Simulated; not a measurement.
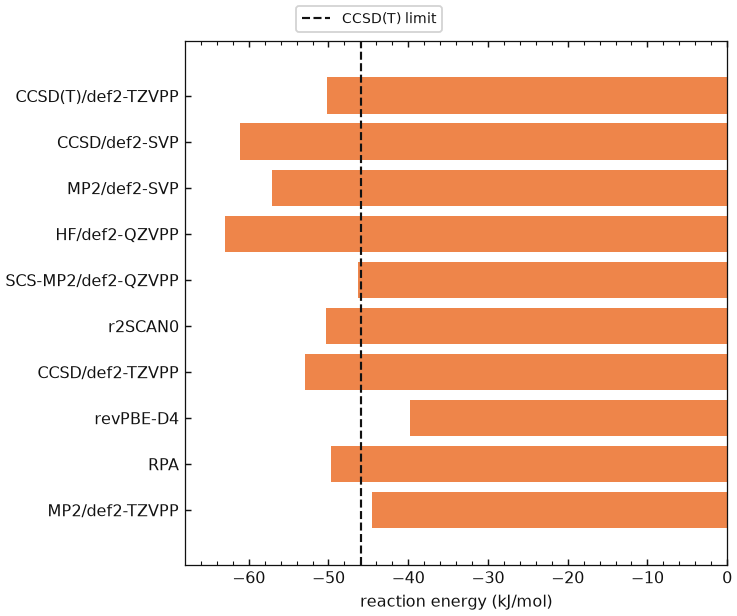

Electronic reaction energy of BHOCl₂ (OB(Cl)Cl) + H₂O (O) → BH₂O₂Cl (OB(O)Cl) + HCl (Cl) (SMILES in brackets) at several levels (functionals in def2-TZVPP unless a basis is named), isolated molecules at PBE0-D4 triple-zeta geometries, minima by their frequencies, no zero-point or thermal terms. The line is frozen-core CCSD(T) at the basis limit (MP2 extrapolated from triple and quadruple zeta, plus CCSD(T) less MP2 in a smaller set). RPA holds a correlation term that converges slowly with the basis, so part of the distance to the limit is basis error. No dispersion term is added to r2SCAN0. The distance of CCSD(T)/def2-TZVPP, CCSD/def2-SVP, MP2/def2-SVP, SCS-MP2/def2-QZVPP, CCSD/def2-TZVPP and MP2/def2-TZVPP to the limit includes basis error. The limit lies 4.2 kJ/mol from CCSD(T)/def2-TZVPP, so the line itself is uncertain by a part of that.

Question: What range do the values span, the line included?

Answer: From −62.9 kJ/mol (HF/def2-QZVPP) to −39.8 kJ/mol (revPBE-D4).

Question: What do zero-point energy and temperature add?

Answer: Zero-point change −2.1 kJ/mol; at 298.15 K and 1 bar the CCSD(T) limit plus thermal terms gives an enthalpy of reaction of −49.3 and a free energy of −46.3 kJ/mol (harmonic PBE0-D4 modes, ideal gas).
